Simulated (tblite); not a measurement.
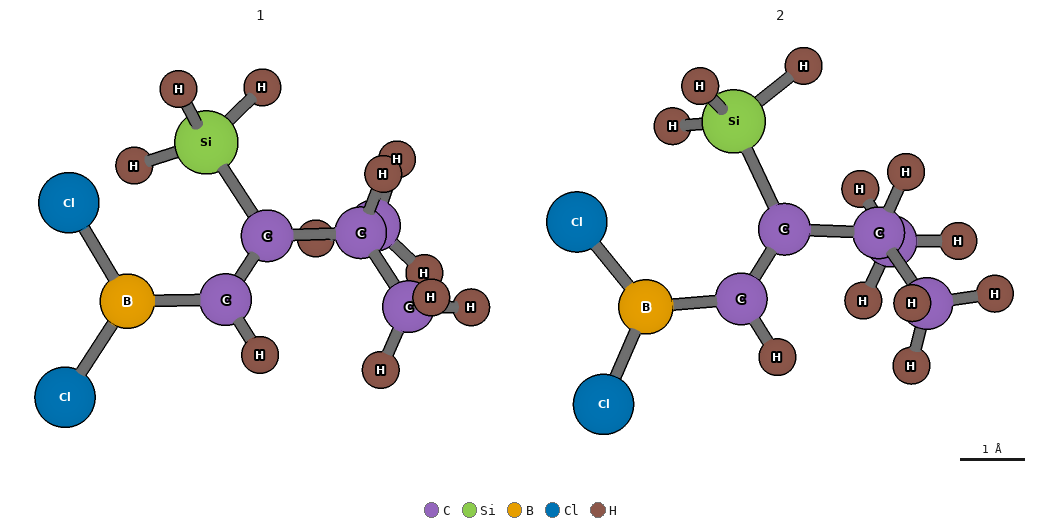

Two geometries of C5H11BCl2Si, drawn at one scale. One is the start of a relaxation, the other its converged end. The picture is a ball-and-stick view, seen at a tilt.

Computed with GFN2-xTB geometry optimisation, gas phase (tblite). 

Which one is relaxed?

Structure 2 is the relaxed one. Over 128 geometry steps the energy falls by 25.6 kcal/mol. An H atom moves most after the best rigid fit: 1.12 Å. Largest moves by element: H 1.12 Å, Cl 0.85 Å, Si 0.43 Å, C 0.29 Å, B 0.16 Å. Some distances before and after: Cl–Si 2.910 → 3.061 Å, B–Cl 1.864 → 1.730 Å, B–Cl 1.833 → 1.725 Å, C–H 1.143 → 1.088 Å. Bond angles that change, for instance: H–C–H 101.8° → 108.4°, C–C–H 104.8° → 110.7°, C–C–H 117.2° → 111.4°. Among other motions, groups turn about C–C by about 50°, B–C by about 40°, C–C by about 35°.

Cost: the GFN2-xTB geometry optimisation behind this (20 atoms in its input) took 2.6 s on one thread of Arm Neoverse N1, with a peak memory of 0.18 GiB. The host was shared, so the time is rough.
